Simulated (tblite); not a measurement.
**Run report: C5H7NS, molecular dynamics (part 1 of 2)**

- system: C5H7NS (2-thiophenemethylamine), SMILES NCc1cccs1
- method: GFN2-xTB Langevin dynamics, gas phase (tblite 0.8.0)

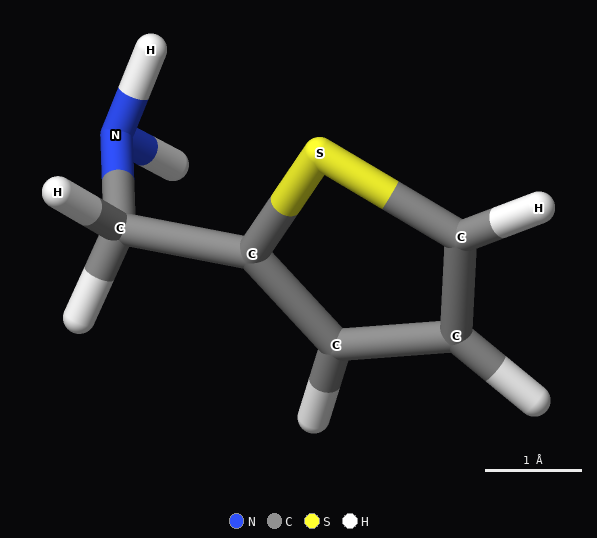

The starting structure (stick view, seen at an oblique angle).

The input
```
{"job": {"dt": 1.5, "steps": 8000, "equilibration": 400, "friction": 0.005, "h_mass": 4.0, "temperature": 600, "xc": "GFN2-xTB", "basis": "xTB", "kind": "md"}, "charge": 0, "multiplicity": 1}
N     -2.335293     0.731432     0.277970
C     -1.625784    -0.480833    -0.107877
C     -0.135523    -0.369870     0.006922
C      0.756599     0.016144    -0.945347
C      2.084359     0.098756    -0.466386
C      2.183336    -0.217393     0.847991
S      0.658254    -0.626047     1.529655
H     -2.137933     0.956185     1.248101
H     -2.024441     1.513536    -0.289430
H     -1.890350    -0.703242    -1.145757
H     -1.992432    -1.292346     0.526442
H      0.477116     0.228265    -1.962548
H      2.922898     0.381248    -1.077645
H      3.056481    -0.237726     1.469244
```

The first line tells a small driver script what to run in tblite; the rest is the geometry in Å.

Machine: 1 CPU thread, shared host.

Run as:
```bash
OMP_NUM_THREADS=1 python <driver script> task.json out
```

Output
```
t/fs     T/K   E - E0/eV
     0.0    878.7    -0.0000
   525.0    635.9     0.8289
  1050.0    933.4     0.7962
  1575.0    590.2     0.8738
  2100.0    603.5     0.8840
  2625.0    475.3     0.9087
  3150.0    562.2     0.7142
  3675.0    790.4     0.9499
  4200.0    577.4     0.8868
  4725.0    543.5     0.5036
  5250.0    422.6     1.1485
  5775.0    517.4     1.0148
  6300.0    527.9     1.0245
  6825.0    450.6     0.7006
  7350.0    455.0     1.1102
  7875.0    542.7     0.5708
  8400.0    468.2     1.1635
  8925.0    572.5     0.8829
  9450.0    603.8     0.9825
  9975.0    776.0     0.7472
 10500.0    466.2     1.0615
 11025.0    499.5     1.0495
 11550.0    772.6     0.8170
 12075.0    531.1     0.9341
 12600.0    366.5     1.0361
```

Trajectory as extended XYZ (Å, eV, eV/Å), 25 frames, from step=0 to step=8400
```
14
Properties=species:S:1:pos:R:3:forces:R:3 step=0 time_fs=0.0 energy=-555.28597 temperature=878.7
N    -2.3353    0.7314    0.2780   -0.0030  -0.0020   0.0000
C    -1.6258   -0.4808   -0.1079    0.0040  -0.0010  -0.0010
C    -0.1355   -0.3699    0.0069    0.0030   0.0000   0.0000
C     0.7566    0.0161   -0.9453    0.0000   0.0010   0.0000
C     2.0844    0.0988   -0.4664    0.0000  -0.0020  -0.0020
C     2.1833   -0.2174    0.8480   -0.0010   0.0030   0.0000
S     0.6583   -0.6260    1.5297    0.0000   0.0000   0.0020
H    -2.1379    0.9562    1.2481   -0.0010   0.0010  -0.0010
H    -2.0244    1.5135   -0.2894    0.0000   0.0010   0.0030
H    -1.8904   -0.7032   -1.1458   -0.0010   0.0010  -0.0010
H    -1.9924   -1.2923    0.5264    0.0020   0.0020   0.0000
H     0.4771    0.2283   -1.9625    0.0000  -0.0020   0.0010
H     2.9229    0.3812   -1.0776    0.0000  -0.0020   0.0020
H     3.0565   -0.2377    1.4692   -0.0010  -0.0010  -0.0020
14
Properties=species:S:1:pos:R:3:forces:R:3 step=350 time_fs=525.0 energy=-554.45709 temperature=635.9
N    -1.2519   -0.3742   -1.7097   -0.6230   0.3560  -2.2250
C    -1.0702    0.2468   -0.4316    1.8960  -0.5720  -0.1020
C     0.3347   -0.1511    0.1156   -1.5590  -0.2990   0.4010
C     1.1556   -1.1283   -0.3732   -1.3030   1.0190  -0.9030
C     2.3266   -1.2239    0.3229    3.4970   0.3250   2.0960
C     2.4526   -0.3691    1.4118   -1.8350  -0.3060  -0.9740
S     0.9879    0.5183    1.5675   -0.5990   0.5400  -0.0880
H    -2.0937   -0.1047   -2.3006    1.3240  -0.3170   1.4760
H    -1.1368   -1.3771   -1.7197   -0.3290   0.0380   0.2550
H    -1.9006    0.0038    0.2035   -0.2410   0.0310   1.1030
H    -0.9313    1.3089   -0.5428   -0.6060   0.6530  -0.2260
H     0.8555   -1.5099   -1.3242    0.5120  -0.6880  -0.1360
H     3.2711   -1.7547    0.1492   -0.8830  -0.3220  -0.5460
H     3.0987   -0.1541    2.2248    0.7470  -0.4590  -0.1320
14
Properties=species:S:1:pos:R:3:forces:R:3 step=700 time_fs=1050.0 energy=-554.48978 temperature=933.4
N    -1.2915    2.7187   -2.5316   -1.2690   2.2500   5.8870
C    -0.9643    1.8900   -1.3457    0.4930   0.5670   0.1870
C     0.5334    1.5199   -1.1098   -0.4900   0.1420  -1.5620
C     1.4803    1.3157   -2.1138   -0.8710  -0.1700   1.1560
C     2.7303    0.8611   -1.5543   -1.7350   0.5830   0.3450
C     2.7102    0.8354   -0.1847   -0.0140  -1.0380  -0.4680
S     1.1269    1.1291    0.4618    0.4390   0.4640  -0.2690
H    -1.0437    2.4988   -3.3980    1.5880  -1.4080  -3.8600
H    -1.1188    3.7462   -2.2990   -0.0940  -1.9600  -0.6380
H    -1.5251    0.9273   -1.2809    0.1650   0.5900  -0.6210
H    -1.3515    2.5013   -0.4894    0.5000  -0.5370  -0.4420
H     1.1361    1.4110   -3.1646    0.8950  -0.0680   0.9080
H     3.5267    0.5007   -2.1405    0.7520   0.0480  -0.4220
H     3.4612    0.3516    0.4414   -0.3600   0.5380  -0.2020
14
Properties=species:S:1:pos:R:3:forces:R:3 step=1050 time_fs=1575.0 energy=-554.41217 temperature=590.2
N    -2.7700    3.2089   -2.1093    1.6170  -0.2030   0.5050
C    -2.0046    2.7689   -0.9427    0.4150   1.1090   2.3660
C    -1.0462    1.5758   -1.0950   -0.6390   1.9960  -0.4210
C    -0.3491    1.3746   -2.2509    1.1780  -1.9440   1.7150
C     0.7182    0.4462   -2.0182   -0.2880  -0.2100   1.1100
C     0.9183    0.0625   -0.6990   -2.9200   1.8340  -1.7590
S    -0.4247    0.7125    0.2602    0.7370   0.1940  -0.3830
H    -2.9890    2.3108   -2.4530   -1.2400  -1.0080  -1.1570
H    -2.0886    3.5804   -2.7969   -0.5180   0.0230   0.4820
H    -2.6712    2.5758   -0.0302    0.3310   0.0650  -1.3490
H    -1.4148    3.6962   -0.5930   -0.3280  -1.2390  -0.3810
H    -0.6341    1.5866   -3.2315   -0.2680   0.7640  -0.9480
H     1.2724    0.0534   -2.8325    0.5860  -0.1360  -0.3240
H     1.3153   -0.7908   -0.2941    1.3360  -1.2430   0.5460
14
Properties=species:S:1:pos:R:3:forces:R:3 step=1400 time_fs=2100.0 energy=-554.40195 temperature=603.5
N    -3.0466    2.9450   -2.3295    0.0410  -0.0440   0.6900
C    -1.8833    2.7644   -1.4408    1.3340   0.5610  -3.5170
C    -1.3849    1.3412   -1.4481    1.9200   1.8490   1.9030
C    -1.8848    0.2447   -1.9611    1.0880  -2.7640  -0.3790
C    -1.0565   -0.9488   -1.8164    0.1480   1.0280   1.8140
C     0.0596   -0.7551   -1.0585   -0.0210   1.0000  -0.1770
S     0.1773    0.9793   -0.5560   -0.9180  -1.2810  -1.2820
H    -3.7156    2.2242   -2.1235   -0.5470  -0.1670   0.0660
H    -2.7633    2.8250   -3.3026   -0.0230  -0.0310   0.3520
H    -1.9169    3.2335   -0.4927   -0.7250   0.0390   0.9940
H    -1.1629    3.4462   -2.0394   -0.0670  -1.0210   1.0870
H    -2.7429    0.0873   -2.5241   -1.4070   0.2920  -0.7350
H    -1.4500   -1.9349   -1.8511   -0.1620  -0.4410  -0.9140
H     0.8399   -1.5112   -0.8582   -0.6610   0.9810   0.0980
14
Properties=species:S:1:pos:R:3:forces:R:3 step=1750 time_fs=2625.0 energy=-554.37723 temperature=475.3
N    -2.8812    1.1959   -2.2028   -1.0830   1.1070   2.9610
C    -2.0074    1.0526   -1.0757    1.5250   1.1380   0.8560
C    -1.6887   -0.3456   -0.8945   -0.3270  -3.1170  -0.5350
C    -2.5091   -1.3901   -1.2776   -0.3510  -0.4070  -0.5140
C    -1.7589   -2.6332   -1.5082   -1.3480   0.5350   0.8760
C    -0.4342   -2.5056   -1.2398    0.2090  -0.5970   0.3010
S    -0.0607   -0.9628   -0.6478    0.0010   1.5210  -0.1320
H    -2.5767    0.7333   -2.9774    1.0490  -1.1220  -2.4540
H    -3.0877    2.1604   -2.3130   -0.2190   0.7060  -0.5930
H    -2.4402    1.4743   -0.1631   -0.4390   0.1500  -0.1030
H    -0.9690    1.5352   -1.1246   -0.8960   0.1890  -0.4080
H    -3.6612   -1.2226   -1.4670    2.6050  -0.5550   0.3180
H    -2.2792   -3.5814   -1.6587    0.3800   0.4720  -0.3550
H     0.4552   -3.1533   -1.2255   -1.1040  -0.0200  -0.2190
14
Properties=species:S:1:pos:R:3:forces:R:3 step=2100 time_fs=3150.0 energy=-554.57181 temperature=562.2
N    -2.6419    0.0497   -3.5483    0.3080   1.4320  -0.4680
C    -1.4670   -0.5821   -3.0152    0.6620  -1.5720  -0.2650
C    -1.6460   -1.1608   -1.6078    1.6590   1.5110  -0.8110
C    -2.7099   -1.7027   -1.0413   -3.2130  -0.9150  -0.7870
C    -2.5191   -2.1652    0.2699   -2.1010  -0.5350  -0.5890
C    -1.3093   -1.9545    0.7374    1.1890   0.2250   0.3710
S    -0.3654   -1.2067   -0.4558    1.7630   0.8180  -0.3150
H    -2.6599    1.0812   -3.3995   -0.2030  -1.2930   0.1330
H    -3.5270   -0.4016   -3.3414    0.3970   0.1970   0.2130
H    -0.5185    0.1171   -3.1430   -1.8780  -1.5960   0.3160
H    -1.3645   -1.6112   -3.6065    0.3740   1.9390   0.4110
H    -3.6966   -1.8455   -1.5667    1.1320   0.2180   0.6130
H    -3.3034   -2.6764    0.7597   -0.5180  -0.2730   0.6100
H    -0.9276   -2.1767    1.6928    0.4280  -0.1570   0.5690
14
Properties=species:S:1:pos:R:3:forces:R:3 step=2450 time_fs=3675.0 energy=-554.33610 temperature=790.4
N    -2.1899    0.1071   -3.9466   -1.5890   0.6940  -1.2730
C    -1.4406    0.4687   -2.7908   -2.8070  -0.7010   1.2520
C    -1.2161   -0.6461   -1.7766    0.1020   1.6680  -0.6800
C    -1.8421   -1.8062   -1.6447   -1.3780  -2.8090   0.4290
C    -1.6679   -2.3839   -0.3152    0.5730   0.8010  -0.8260
C    -0.8140   -1.6903    0.4801   -0.5490   0.8510  -2.5560
S    -0.2563   -0.2802   -0.4179    0.6040   0.1130   1.6180
H    -3.2516    0.2634   -3.9530    2.4050  -0.6220   0.3500
H    -1.8992   -0.6812   -4.4901    0.0300  -0.2410   0.0720
H    -2.1412    1.2223   -2.3582    0.4370  -0.3170   0.5930
H    -0.5636    1.0139   -2.8922    1.9240   0.6620  -1.0660
H    -2.3565   -2.3316   -2.4969    0.2580   0.7180   1.2820
H    -2.1370   -3.2078    0.1477   -0.5680  -0.8930  -0.3960
H    -0.5171   -1.9753    1.4306    0.5570   0.0770   1.2030
14
Properties=species:S:1:pos:R:3:forces:R:3 step=2800 time_fs=4200.0 energy=-554.39916 temperature=577.4
N    -4.8440    0.3152   -3.0483    0.8310  -1.2130  -1.9020
C    -3.5878   -0.2424   -3.6520   -2.0730   1.6330  -3.0270
C    -2.5393   -0.4799   -2.7496    1.9200  -1.1030   2.8900
C    -2.5430   -1.4005   -1.7219   -0.7640  -0.3980  -1.7640
C    -1.4105   -1.2689   -0.8960   -1.9100  -2.2970   0.8800
C    -0.5859   -0.2994   -1.1860    0.4630   2.3620  -1.7310
S    -1.1298    0.5599   -2.6282   -0.5710  -0.4960   0.3400
H    -4.6668    1.2464   -2.7894   -0.0420   0.9310   0.8440
H    -5.3468   -0.2649   -2.3958    0.4950   0.0720   0.1680
H    -3.1422    0.5462   -4.3703   -1.2260  -0.7970   0.5660
H    -3.8425   -1.1238   -4.2931   -0.0230   0.4290   0.5800
H    -3.3097   -2.2460   -1.7296    1.2270   1.3820   0.3830
H    -1.4009   -2.0127   -0.1446    0.7600  -0.1860   1.0190
H     0.1832    0.2635   -0.7484    0.9140  -0.3170   0.7550
14
Properties=species:S:1:pos:R:3:forces:R:3 step=3150 time_fs=4725.0 energy=-554.78236 temperature=543.5
N    -3.5394    0.5419   -1.9898   -0.4940  -0.6260  -0.4000
C    -2.7913   -0.1454   -0.9155    0.4470   0.0270   0.2970
C    -1.6266   -0.9249   -1.5060   -1.9220  -0.7390  -0.7070
C    -1.9438   -1.9846   -2.3560    1.9540   0.6140  -0.4850
C    -0.7976   -2.3441   -3.1680    0.0990   0.6450   1.5510
C     0.2894   -1.5716   -2.8620   -0.9310   0.1930   0.6290
S     0.0057   -0.3666   -1.6059   -0.5220  -1.0170  -0.9730
H    -4.2918   -0.0850   -2.3020    0.2450   0.3460   0.1470
H    -3.0105    0.7356   -2.8641    0.0330  -0.1780   1.1410
H    -3.4635   -0.8406   -0.3268    0.5360   0.7480  -0.7530
H    -2.4356    0.6316   -0.2141   -0.0330  -0.2280  -0.2440
H    -2.9186   -2.4305   -2.5015    0.2570   0.1800   0.2860
H    -0.6715   -3.2070   -3.7952   -0.4020   0.1140  -0.2060
H     1.2514   -1.6180   -3.2825    0.7320  -0.0790  -0.2830
14
Properties=species:S:1:pos:R:3:forces:R:3 step=3500 time_fs=5250.0 energy=-554.13751 temperature=422.6
N    -2.7405    0.0187   -1.8999   -4.2050  -0.5930  -2.9240
C    -1.4484   -0.1230   -1.4033    1.1310  -1.5260   0.2290
C    -0.8059   -1.3764   -2.0443    0.9720   0.2720   1.0550
C    -1.3344   -2.5210   -2.5623   -0.7380   1.8730   0.1470
C    -0.4348   -3.3562   -3.2080   -0.8950  -2.0360   0.2670
C     0.8573   -3.0509   -2.9834   -1.6060   1.4200   0.6120
S     0.9091   -1.5567   -2.1210    0.9550   0.6830   0.0690
H    -3.2086   -0.9782   -1.7931    0.8240   2.6060  -0.4010
H    -2.9561    0.3455   -2.9464    1.1640  -0.9710   2.4950
H    -1.7247   -0.1771   -0.3402    0.9290  -0.7580   0.3620
H    -0.7532    0.7113   -1.4503   -0.1790   0.2670  -0.6430
H    -2.3865   -2.6066   -2.5746   -0.8450  -0.5660  -0.2690
H    -0.8947   -4.2846   -3.5620    0.8420   0.2780  -0.3560
H     1.7393   -3.4611   -3.2911    1.6520  -0.9490  -0.6420
14
Properties=species:S:1:pos:R:3:forces:R:3 step=3850 time_fs=5775.0 energy=-554.27118 temperature=517.4
N    -0.9088    0.7795   -1.1744    0.3850   0.5320   0.9280
C     0.4919    0.3901   -0.9665   -0.1740  -0.5210   0.1060
C     0.8178   -0.6810   -1.9890    1.4310   0.5570   0.5780
C     0.1945   -1.1145   -3.1135   -0.5640   0.3140  -0.2230
C     1.1003   -1.8327   -3.9475   -2.2690  -0.8280  -0.9610
C     2.3277   -1.9275   -3.4945    4.7730  -0.1900  -0.7690
S     2.5211   -1.2538   -1.9343   -0.8010   0.8040   0.0420
H    -1.5822    0.0247   -1.1333    0.3490  -0.2820   0.2630
H    -0.9986    1.1793   -2.0919    0.0900   0.2500  -0.2980
H     0.7779    0.0494    0.0794   -1.0000   0.0360  -0.9320
H     1.1611    1.2881   -1.0654   -0.6950  -0.5900  -0.4610
H    -0.8425   -0.8652   -3.4778    1.3040  -0.3870   0.7390
H     0.7777   -2.4941   -4.7329   -0.1710   0.5560  -0.5930
H     3.3548   -2.1020   -4.1098   -2.6580  -0.2500   1.5800
14
Properties=species:S:1:pos:R:3:forces:R:3 step=4200 time_fs=6300.0 energy=-554.26142 temperature=527.9
N    -0.5097    2.4568   -2.7756    1.1630  -2.0970   1.3160
C     0.4958    1.4151   -2.3012   -0.8610   0.9490  -0.7010
C     0.3676    0.0748   -2.9767   -1.1980   2.2340  -1.9610
C    -0.1607   -0.0728   -4.2869    0.5700   1.9970   1.9880
C     0.0418   -1.3874   -4.6772   -2.1820   0.9510  -4.0260
C     0.6598   -2.0771   -3.7860    2.4210  -5.4490   2.6520
S     1.0785   -1.3248   -2.3687    0.2930   1.2750   1.6380
H    -1.3901    2.0277   -2.4604    0.0850   0.6200  -0.7250
H    -0.3737    2.3986   -3.7698   -0.6540   0.4120  -0.4000
H     0.3803    1.3312   -1.2400    0.0760  -0.0840   0.6720
H     1.4808    1.8031   -2.5397    0.3020   0.2160   0.1180
H    -0.5859    0.8068   -4.8631    0.5060  -1.6360   0.7190
H    -0.2796   -1.7914   -5.6374    0.0750   0.1470   0.2850
H     0.9611   -3.1289   -3.5727   -0.5930   0.4650  -1.5750
```

The tblite run behind this (14 atoms in its input) took 46 s on one thread of Arm Neoverse V1, with a peak memory of 0.42 GiB. The machine was shared with other jobs, which can slow a run.
